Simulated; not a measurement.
# Calculations on CH7ClSSi2

## 1. Relaxation

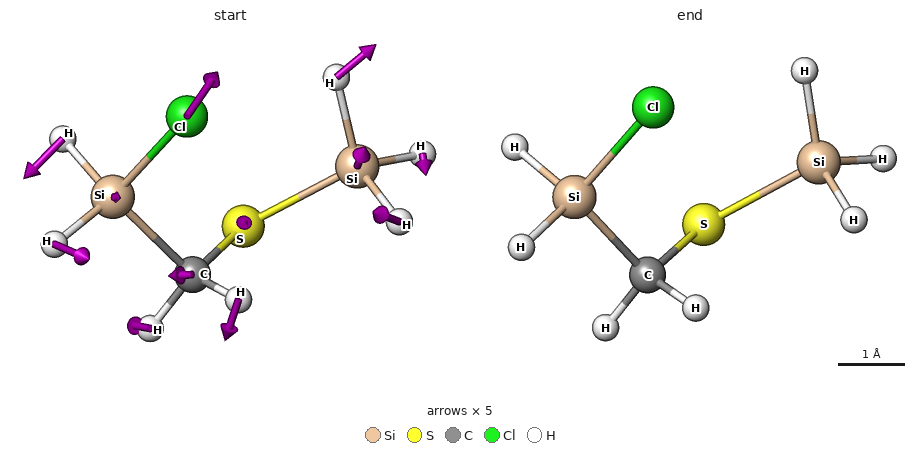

The structure of CH₇ClSSi₂ before (left) and after (right) a relaxation, at one scale. The purple arrows give the displacements, magnified 5 times.

The picture is a ball-and-stick view, seen at a tilt.

The run was meant to prepare an end point of a later path (torsion) calculation, from a guessed geometry; whether the relaxed structure still is that end point isn't judged here.

Method: RKS PBE/def2-SVP.

Input file:
```yaml
crystal:
  periodic: [false, false, false]
  atoms:
    - { symbol: Si, position_ang: [-2.0972, 0.5627, -0.1231] }
    - { symbol: S, position_ang: [-1.0422, -1.1601, 0.407] }
    - { symbol: C, position_ang: [0.5297, -1.0089, -0.4542] }
    - { symbol: Si, position_ang: [1.8908, -0.0646, 0.5452] }
    - { symbol: Cl, position_ang: [1.5491, 1.9395, 0.3131] }
    - { symbol: H, position_ang: [-1.8578, 0.9194, -1.5609] }
    - { symbol: H, position_ang: [-1.6794, 1.7266, 0.7365] }
    - { symbol: H, position_ang: [-3.5529, 0.3599, 0.0538] }
    - { symbol: H, position_ang: [0.4333, -0.5682, -1.3983] }
    - { symbol: H, position_ang: [0.9302, -2.0311, -0.5629] }
    - { symbol: H, position_ang: [3.1738, -0.3541, 0.0582] }
    - { symbol: H, position_ang: [1.7995, -0.3764, 2.0194] }
basis:
  gaussian: { orbitals: def2-SVP }
hamiltonian:
  xc: pbe
relax:
  f_tol: 0.015
  max_steps: 40
```

Run as
```bash
dft run input.yaml --threads 2 --pin off --max-ram 3072MiB --backend cpu --events-out ev --progress --plain --runs-dir out
```

### Summarise the run.

The atom that moves furthest after the best rigid fit is Cl5 (0.24 Å). By element the largest moves are Cl 0.24 Å, H 0.22 Å, Si 0.11 Å, C 0.09 Å, S 0.06 Å. Near-neighbour distances that change, for instance: Si4–H11 1.403 → 1.505 Å, Si1–S2 2.089 → 2.169 Å, C3–H9 1.046 → 1.111 Å, S2–C3 1.799 → 1.849 Å. Bond angles that change, for instance: S2–Si1–H8 110.7° → 103.7°, S2–Si1–H7 110.6° → 115.2°, Si4–C3–H10 104.3° → 108.3°. The energy falls by 32.5 kJ/mol in 9 geometry steps. Largest force component: 2.3 eV/Å at the start, 0.013 eV/Å at the end.

## 2. Relaxation

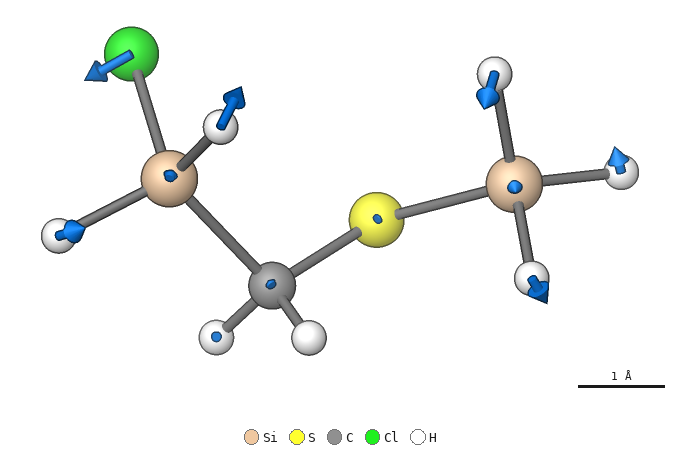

This is a relaxation of CH7ClSSi2. The starting structure is drawn; blue arrows show the displacements, at their true length. The two geometries are superimposed by the best rigid fit.

The picture is a ball-and-stick view, seen at a tilt.

The run was meant to prepare an end point of a later path (torsion) calculation, from a guessed geometry; whether the relaxed structure still is that end point isn't judged here.

Theory: RKS PBE/def2-SVP. Settings: no spin polarisation; force threshold 0.015 eV/Å; at most 40 steps.

### Describe the change and its energy.

The atom that moves furthest after the best rigid fit is an H atom (0.68 Å). By element the largest moves are H 0.68 Å, Cl 0.67 Å, Si 0.17 Å, C 0.10 Å, S 0.08 Å. Some distances before and after: H–Si 1.403 → 1.500 Å, S–Si 2.089 → 2.158 Å, C–H 1.046 → 1.112 Å, C–S 1.799 → 1.853 Å. Among the angles between lasting bonds that change: S–Si–H 110.7° → 104.9°, Si–C–H 104.3° → 109.4°, Si–S–C 104.5° → 100.9°. Among other motions, groups turn about C–Si by about 25°. The energy falls by 8.21 kcal/mol in 18 accepted moves (19 points after the start). Largest force component: 2.3 eV/Å at the start, 0.0072 eV/Å at the end. The line search rejected the trial step at point 8 of the run, counted from 0.

## 3. Path

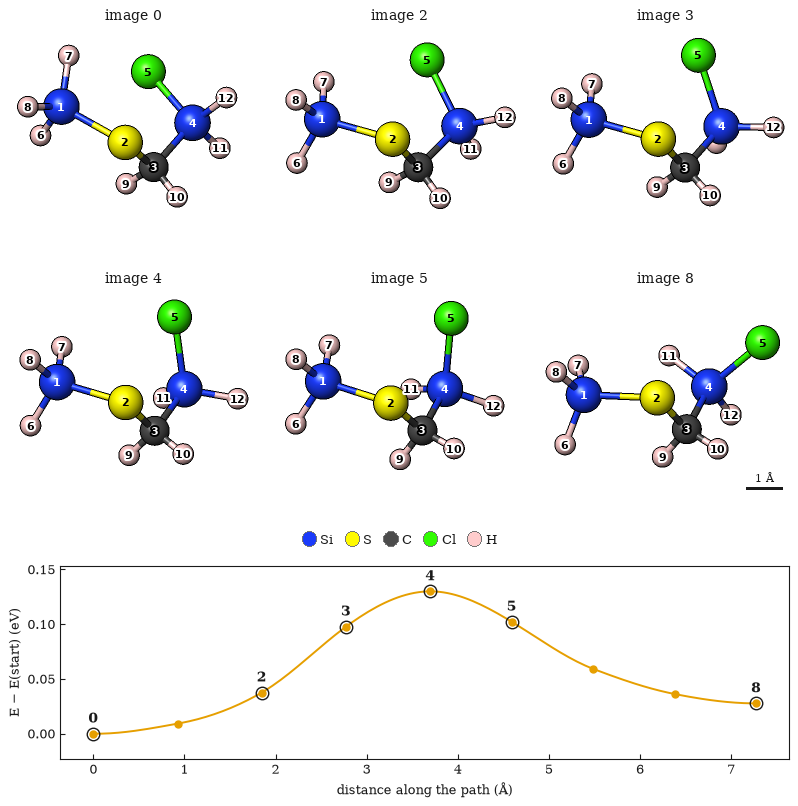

NEB run on CH₇ClSSi₂. Images are numbered from 0 (start) to 8 (end). A ball-and-stick model, seen at a tilt.

All numbers below come from an electronic-structure code, RKS PBE/def2-SVP. Run with 7 movable images; climbing image; force threshold 0.03 eV/Å; iteration limit 60; starting path through a guess of the saddle point.

Q: Describe the mechanism and the energy profile.

A: The motion is a rotation about the C3–Si4 bond by about 135°. No bond forms or breaks between the ends. Bond angles that change up to the highest image, for instance: S2–C3–Si4 114.5° → 117.6°, C3–Si4–Cl5 109.1° → 112.1°. Forward barrier 0.130 eV, backward barrier 0.102 eV, with image 4 at the top; the reaction energy is +0.028 eV. The band is converged. At the top, the vibrational analysis gives one imaginary mode (80i cm⁻¹), as a transition state must have.

Wall time of the runs: PBE/def2-SVP relaxation (2 runs, 12 atoms), 20 to 37 s each; PBE/def2-SVP vibrational analysis, 69 s; PBE/def2-SVP path search (12 atoms), 2.8 min. They ran on 2 threads of AMD EPYC 9R14 (Zen 4). Each time covers all that its run computed. The hosts were shared, so the times are rough. The program was a development build.
